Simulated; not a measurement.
# Angle-resolved view of ZrS2 on MoS2, part 2 of 2

Wanted: the spectral function of ZrS2 on MoS2 in each sheet's zone.

DFT, PBE, plane-wave PAW, default files, scalar-relativistic.

So far: The structure; Unfolding onto the small cell.

## 2. Unfolding onto the small cell (continued)

Sums over each group's atoms; a table of it gives point samples, which can step over narrow peaks. DOS of the group against E, zero at the valence-band maximum; 7 of 9 lines; values in states/eV:

```tsv
E (eV)	lower: S 3p	upper: S 3p	lower: Mo 4d	lower: S 3s	upper: S 3s	upper: Zr 4d	upper: Zr 5s
-27.5	2.1e-4	0.376	0	0	0.186	0.0389	0.0512
-25.0	0	0	0	0	0	0	0
-22.5	0	0	0	0	0	0	0
-20.0	0	0	0	0	0	0	0
-17.5	0	0	0	0	0	0	0
-15.0	0	0	0	0	0	0	0
-12.5	0.361	0.0487	1.28	9.32	1.93	0.0593	0.715
-10.0	0	0	0	0	0	0	0
-7.5	0	0	0	0	0	0	0
-5.0	6.81	0.228	3.38	0.225	0.00258	0.0748	0.0280
-2.5	5.53	8.76	3.18	0.124	0.350	2.47	0.0654
0.0	0.603	0.152	1.27	0.0339	0.00305	0.0175	0.00166
2.5	5.94	1.33	10.8	0.391	0.0250	4.22	0.0213
```

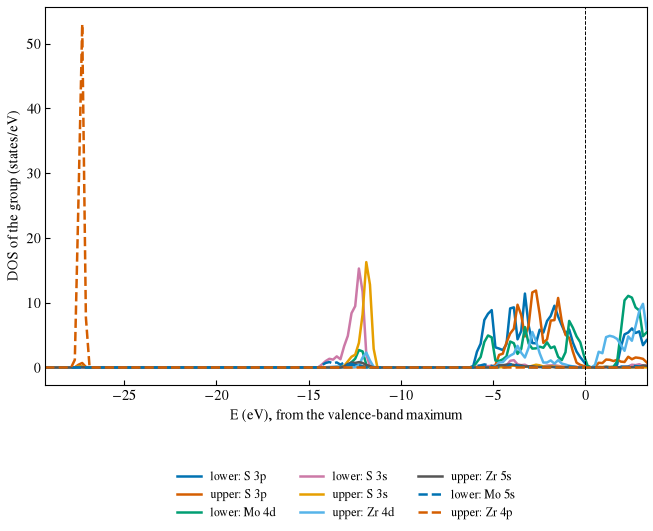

DOS of the group, plotted against E.

Simulated valence spectra by photon energy, shown to 13 eV, since a deeper line would dwarf them at some energies; the 100 % can be that line's tail at the edge; this run's widths, added to any smearing of the DOS itself: Gaussian 0.15 eV, Lorentzian 0.2 eV plus 0.05 an eV of depth. Table of intensity by binding energy, zero at the valence-band maximum; values in % of the maximum within 13 eV:

```tsv
binding energy (eV)	21.2 eV	40.8 eV	1486.7 eV	5414.7 eV	9251.7 eV
-1	1.84	1.94	1.91	0.905	0.684
0	14.6	14.7	13.8	5.40	3.50
1	53.0	50.2	49.3	18.7	12.3
2	61.8	58.3	55.6	21.8	14.8
3	95.2	94.3	71.1	26.6	17.8
4	67.5	65.7	60.2	27.5	21.3
5	32.1	29.6	32.1	13.7	9.90
6	9.70	9.12	10.9	5.34	4.21
7	2.07	2.51	3.14	2.04	1.79
8	1.04	1.81	2.68	2.15	2.03
9	0.648	1.94	3.44	3.13	3.04
10	0.449	3.12	6.32	6.11	6.04
11	-	10.2	21.7	21.4	21.2
12	-	44.1	99.2	98.7	98.5
```

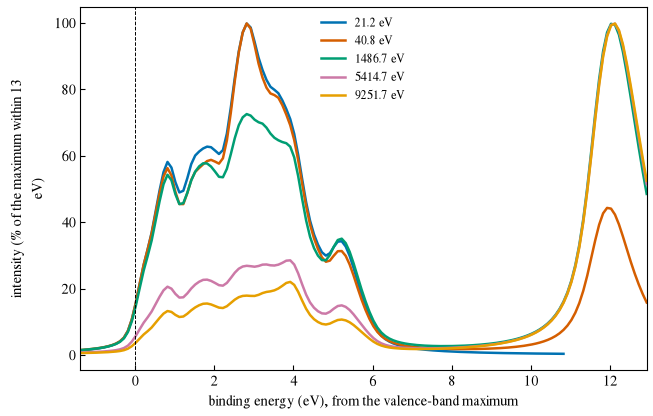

Intensity against binding energy.

Maxima picked by a test of local sharpness, so broad peaks and shoulders can be missing; peaks within 0.45 eV of a curve's cut are left out. Valence peaks, by row:

```tsv
photon energy (eV)	binding energy (eV)	height (% of the maximum within 13 eV)	main shell	its share (%)
21.2	5.196	34.44	Mo 4d	61.94
21.2	2.846	100	Zr 4d	48.24
21.2	1.846	62.79	S 3p	45
21.2	0.8462	58.32	Mo 4d	60.25
40.8	27.3	131.9	Zr 4p	99.55
40.8	11.95	44.45	S 3s	60.39
40.8	5.196	31.48	Mo 4d	71.79
40.8	2.846	100	Zr 4d	51.24
40.8	1.896	58.77	Mo 4d	37.87
40.8	0.8462	56.33	Mo 4d	66.02
1487	27.3	159.1	Zr 4p	99.52
1487	12.05	100	S 3s	88.47
1487	5.196	35.15	Mo 4d	53.7
1487	2.846	72.6	S 3p	41.97
1487	1.746	57.84	S 3p	53.45
1487	0.8462	54.44	Mo 4d	57.05
5415	27.3	160.5	Zr 4p	99.64
5415	12.1	100	S 3s	94.02
5415	5.196	14.97	Mo 4d	44.33
5415	3.896	28.61	S 3p	30.35
5415	1.796	22.73	S 3p	44.49
5415	0.8462	20.64	Mo 4d	52.93
9252	27.3	146.4	Zr 4p	99.63
9252	12.1	100	S 3s	94.77
9252	5.196	10.69	Mo 4d	35.05
9252	3.896	22.06	S 3s	35.72
9252	1.796	15.53	S 3p	39.92
9252	0.8462	13.31	Mo 4d	46.32
```

The planar mean, electrostatic potential oscillates, so the rows of the table below give means over windows of 2 Å about each position, cut where the curve ends. Its maxima inside the range that stand out by 2 % of the span (Å: eV): 7.7: -6.30, 9.4: -6.34, 11.7: 5.22. Its minima: 7.1: -8.03, 8.5: -18.8, 10.0: -8.04, 14.8: -13.8.

From the valence-band maximum. The planar mean, electrostatic potential by z; means over each step:

```tsv
z (Å)	planar mean, electrostatic potential (eV)
0	5.89
2	5.86
4	5.84
6	0.847
8	-11.9
10	-6.02
12	2.94
14	-8.60
16	-4.83
18	5.49
20	5.96
22	5.95
```

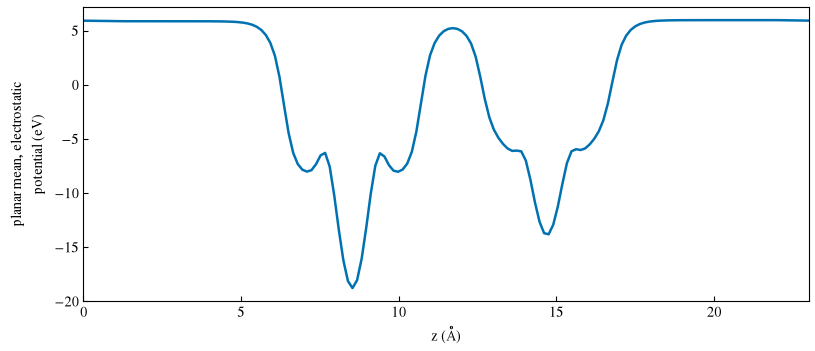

Planar mean, electrostatic potential, plotted against z.

The intensity has structure finer than the step of the table below, so its rows give means over 2.5 eV, whole bins alone (the curve runs from -29.3 to 1.38 eV). Peaks (eV: height): S K-beta -2.92: 100.0; S K-beta, E along x -3.02: 103; S K-beta, E along y -3.02: 103; S K-beta, E along z -1.62: 112; S L2,3 -12.12: 99.9.

Shapes are the site's partial DOS without matrix elements, which overweights lines from ligand s bands. The intensity by emission energy less the core level's binding energy, zero at the valence-band maximum; means over each step; values in % of the unpolarised maximum:

```tsv
emission energy less the core level's binding energy (eV)	S K-beta	S K-beta, E along x	S K-beta, E along y	S K-beta, E along z	S L2,3	Zr L-beta2	Mo L-beta2
-27.5	0.544	0.553	0.553	0.527	0.317	0.536	0.478
-25.0	0.251	0.256	0.256	0.241	0.189	0.476	0.614
-22.5	0.189	0.188	0.188	0.190	0.237	0.542	0.827
-20.0	0.230	0.228	0.228	0.234	0.413	0.773	1.20
-17.5	0.326	0.321	0.321	0.336	0.965	1.32	2.02
-15.0	0.664	0.631	0.631	0.729	6.45	3.39	5.14
-12.5	1.81	1.65	1.65	2.13	65.2	14.2	15.3
-10.0	1.60	1.58	1.58	1.62	9.68	8.65	9.87
-7.5	5.63	6.01	6.01	4.88	1.25	8.32	19.0
-5.0	49.9	51.5	51.5	46.6	3.65	42.9	69.1
-2.5	97.2	95.8	95.8	100	4.68	81.0	98.0
0.0	31.7	27.2	27.2	40.7	1.02	19.6	64.4
```

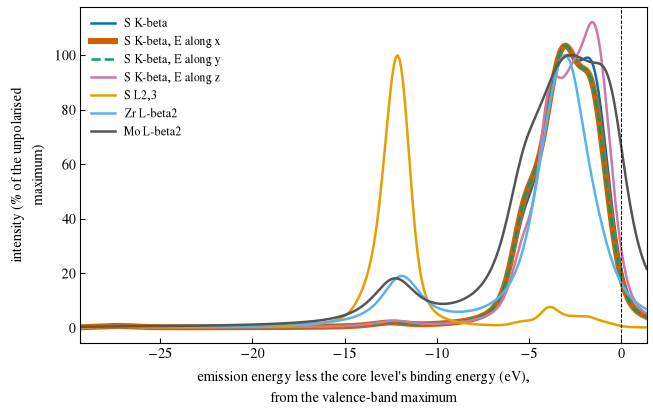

Intensity against emission energy less the core level's binding energy.

Shapes are the site's partial DOS without matrix elements, which overweights lines from ligand s bands. Emission peaks, by row:

```tsv
line	energy (eV)	height (%)
S K-beta	-2.896	100
S K-beta	-1.846	99.1
S K-beta, E along x	-3.046	103.5
S K-beta, E along y	-3.046	103.5
S K-beta, E along z	-3.596	92.35
S K-beta, E along z	-1.546	112.2
S L2,3	-12.15	100
S L2,3	-3.846	7.652
Zr L-beta2	-11.9	19.01
Zr L-beta2	-3.046	100
Mo L-beta2	-12.25	18.14
Mo L-beta2	-2.746	100
```

Recipe: projected DOS times atomic cross section and asymmetry factor (linear light, 54.7° from the polarisation), occupied states only, Fermi edge at 300 K, a Lorentzian width of 0.2 eV growing by 0.05 eV per eV of binding energy, and a resolution of 0.15 eV. Each atom is damped by exp[−depth/(λ cos θ)], θ = 0° from the normal, λ from the universal curve. Curves are cut 10 eV under the photon energy, above any shell that the free atom's threshold puts out of reach, or at the lower edge of the window: 10.9 eV at 21.2 eV, 29.3 eV at 40.8 eV, 29.3 eV at 1486.7 eV, 29.3 eV at 5414.7 eV and 29.3 eV at 9251.7 eV. A star in tables and legends marks shells that hold the states left over by the projection (0.9 % of the filled ones), a stand-in for orbitals that the files don't project on. Matrix elements of the solid and inelastic losses aren't modelled, nor non-dipole terms, which matter above 3 keV.

How the area divides among the shells (%):

```tsv
shell	21.2 eV	40.8 eV	1486.7 eV	5414.7 eV	9251.7 eV
S 3s	0.0	7.6	22.8	30.7	34.3
S 3p	34.8	12.6	14.9	6.2	4.2
Mo 5s	0.0	0.0	0.4	1.0	1.5
Mo 4d	37.2	20.9	14.4	6.3	4.0
Zr 4p	0.0	42.0	41.8	52.8	53.3
Zr 4d	27.8	16.7	5.1	1.8	1.0
```

Cross sections used, in Mb an electron:

```tsv
shell	21.2 eV	40.8 eV	1486.7 eV	5414.7 eV	9251.7 eV
S 3s	-	0.21	9.8e-4	4.3e-5	1.0e-5
S 3p	1.1	0.14	2.5e-4	3.5e-6	5.0e-7
Mo 5s	0.022	0.027	2.2e-4	1.8e-5	5.6e-6
Mo 4d	5.0	1.6	8.4e-4	1.1e-5	1.5e-6
Zr 4p	-	1.0	0.0024	1.1e-4	2.3e-5
Zr 4d	5.5	0.79	5.6e-4	6.9e-6	8.7e-7
```

Regions along c: top from 11.7 to 22.9 Å, bottom from 0.2 to 11.7 Å.

States with weight above 0.08 nearest the zero at K of the zone, within the window kept, -5.7 to 3.7 eV (levels that the program groups as degenerate share a row):

```tsv
E (eV)	weight, total	weight, top	weight, bottom
-1.85	0.44	0.20	0.24
-1.83	0.86	0.24	0.61
-1.51	0.93	0.00	0.93
-0.97	0.26	0.00	0.26
-0.97	0.13	0.00	0.13
-0.71	0.37	0.01	0.36
-0.69	0.73	0.02	0.70
0.00	0.17	0.00	0.17
2.00	0.50	0.50	0.00
2.01	0.50	0.50	0.00
```

States with weight above 0.08 nearest the zero at Γ of the zone, within the window kept, -5.7 to 3.7 eV (levels that the program groups as degenerate share a row):

```tsv
E (eV)	weight, total	weight, top	weight, bottom
-1.83	0.29	0.00	0.28
-1.51	0.15	0.00	0.15
-1.15	0.87	0.60	0.28
-0.97	1.48	0.01	1.47
-0.97	0.74	0.04	0.71
-0.71	0.25	0.00	0.25
-0.69	0.55	0.06	0.48
-0.46	1.95	1.93	0.02
0.00	0.66	0.12	0.54
1.23	2.00	2.00	0.00
```

The largest force component on a free atom is 0.112 eV/Å, so the geometry isn't quite at rest for these settings.

## 3. Outcome

| Item | Value |
| --- | --- |
| least gap of the main run, on its meshes and path | 0.62 eV |
| ionisation potential, upper and lower face | 5.96 and 5.86 eV |
| strongest listed peak within 13 eV of the zero, at 1486.7 eV | 12.0 eV binding, mostly S 3s |
| strongest listed peak within 13 eV of the zero, at 21.2 eV | 2.8 eV binding, led by Zr 4d |
| Mo 4d centre of the filled part | -3.50 eV (5.2 states an atom) |

**Reading.** ZrS2 on MoS2 has a gap of 0.62 eV. At 21.2 eV the valence spectrum has its highest listed peaks within 10.5 eV at 0.8 eV (Mo 4d), 1.8 eV (mixed, S 3p leading), 2.8 eV (mixed, Zr 4d leading) and 5.2 eV (Mo 4d). At 1486.7 eV the valence spectrum has its highest listed peaks within 13 eV at 0.8 eV (Mo 4d), 1.7 eV (S 3p), 2.8 eV (mixed, S 3p leading), 5.2 eV (Mo 4d) and 12.0 eV (S 3s), and the deeper Zr 4p line at 27.3 eV is higher still (without the spin–orbit splitting that a measurement shows). The shell named is the one with most of the intensity, cross sections included, not always the one with most states there. In the main run, from 1486.7 eV towards hard X-rays the S 3s share grows by 11 points, as its cross section falls more slowly with photon energy than those of the shells it gains on. Semilocal Kohn–Sham gaps are too small. Each sheet is strained by 0.26 % to share the cell, which shifts its band edges from those of the free sheet. Unfolded onto one sheet's zone, the other sheet's bands appear as copies of varying weight, since they don't share its period.

Cost of the run (SCF, states at listed k-points, fields at the nuclei and DOS, PBE, Zr3Mo4S14, 21 atoms, k-mesh 6×6×1, cutoff 420 eV): 3.7 min of wall time on 4 threads of Arm Neoverse V1, shared host.

[Logs are printed without paths, hosts, clocks, repeated set-up lines and the standing remarks that a program may print on its own settings, such as how far it seeks lower states.]

[Hosts, paths, dates, database ids (printed as entryN), source tags and the programs' standing remarks are cut or masked in the printed files.]

[Maps of the electrostatic potential energy from the program leave out the sawtooth potential of an applied field or a dipole correction, so their vacuum need not be flat; work functions include it.]
